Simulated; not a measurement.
**CHBCl+ (triplet): trial inputs and their diagnosis**

1 input is run for CHBCl+ (triplet) as typed; the log has to tell whether the result can be used and what must change.

Method: the settings change from run to run; program: unnamed code, Gaussian basis.

26 further runs of the same task are left out: 9 that didn't finish, 17 set aside as unsound or not needed.

**1. The geometry**

The geometry is a PBE0/def2-TZVP stationary point (not a proven minimum) of the parent state, kept for this charge and spin.

4 atoms, charge 1, spin multiplicity 3.

Atoms are counted from 1 here; the program's logs count them from 0.

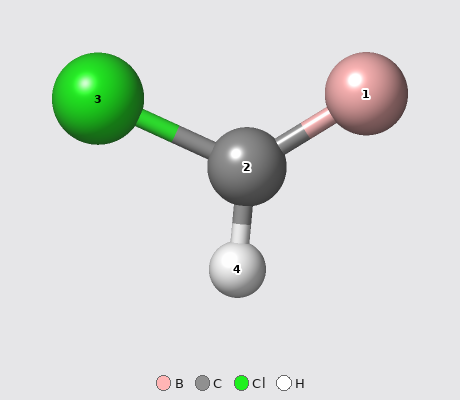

The structure; boron pink, carbon grey, chlorine green, hydrogen white; atoms are numbered from 1 in the order of the file.

**2. Try 1**

in.yaml reads:

```yaml
crystal:
  periodic: [false, false, false]
  atoms:
    - {symbol: B, position_ang: [0.000000, -0.449484, 1.928752]}
    - {symbol: C, position_ang: [0.000000, 0.465571, 0.769072]}
    - {symbol: Cl, position_ang: [0.000000, -0.064811, -0.871300]}
    - {symbol: H, position_ang: [0.000000, 1.552953, 0.795047]}
basis:
  gaussian: {orbitals: "6-31G*"}
total_charge: 1
magnetization: {spin_polarized: false, initial_magnetization: 2}
correlation: {active_space: {window: {electrons: 4, orbitals: 4}, places: [1, 2]}}
```

Command:

```bash
$ dft run in.yaml --threads 1 --pin off --events-out ev --progress --plain --max-ram 2393MiB
```

Standard output:

```text
Error: invalid value for `correlation.active_space`: name one of window, places and ras
```

It took 0.03 s on 1 thread of Intel Xeon Platinum 8488C, shared host.

What is wrong: The run was refused. The active space is defined twice. Fix: keep one definition.

**3. How the runs ended**

```csv
try,level,ended,cause,time
1,"CASSCF(4,4)/6-31G*",refused,the active space is defined twice,0.03 s
```

1 refused.
